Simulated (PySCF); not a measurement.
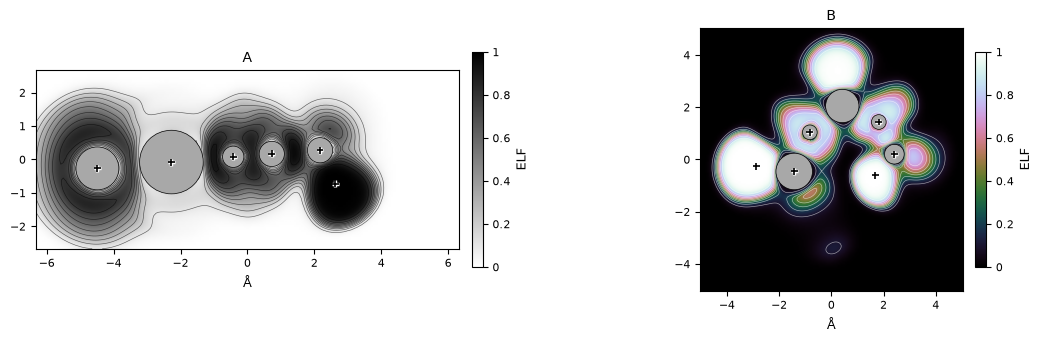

The ELF of 2 systems, each on a plane through atoms (crosses mark nuclei in the plane; grey discs cover the cores).

Method: PySCF 2.14.0, B3LYP/def2-SVPD, SCF density, gas phase.

System 1: CH₁₀GeO₂Si₂ (SMILES CO[SiH2]O[SiH2][GeH3]), the plane of atoms O4, Si5 and H13. Geometry: GFN2-xTB.

```xyz
16

C    -2.0111    0.8510    0.3484
O    -2.1538   -0.5361    0.3587
Si   -1.0731   -1.6896    0.6932
O     0.2742   -1.5278   -0.2016
Si    1.4121   -0.5736   -0.8363
Ge    1.9889    1.0943    0.6921
H    -2.8536    1.2756   -0.1999
H    -2.0095    1.2467    1.3676
H    -1.0769    1.1478   -0.1439
H    -1.7557   -2.8709    0.2118
H    -0.6179   -1.6614    2.0820
H     0.8739    0.0181   -2.0661
H     2.5149   -1.4858   -1.1324
H     3.3590    0.9782    1.2996
H     1.1122    1.2461    1.9069
H     2.0088    2.4962    0.1435
```

System 2: C₂H₃BrCuN (SMILES CC#[N]->[Cu][Br]), the plane of atoms C3, C4 and H5. Geometry: PBE0-D3(BJ)/def2-SVP.

```xyz
8

Cu   -0.0120    0.0844   -2.7073
N     0.0150    0.0057   -0.8551
C     0.0269   -0.0279    0.2997
C     0.0376   -0.0728    1.7455
H     0.2946    0.9172    2.1496
H     0.7793   -0.8067    2.0930
H    -0.9555   -0.3641    2.1175
Br   -0.0477    0.1784   -4.9266
```

**Match each panel to its system.**

Panel A is system 2, C₂H₃BrCuN: the plane holds Cu, N, C, H and Br. C–N (1.16 Å): the ELF peaks at about 0.85 between the atoms; a multiple bond. Panel B is system 1, CH₁₀GeO₂Si₂: the plane holds C, O, Si and H. C–O (1.39 Å): the ELF peaks at about 0.90 between the atoms; a polar covalent bond.

Of two timed runs behind this (TDDFT B3LYP/def2-SVPD; inputs of 8 to 16 atoms), the shorter took 56 s of wall time and the longer 1.9 min, on one thread of Arm Neoverse N1. The hosts were shared, so the times are rough.
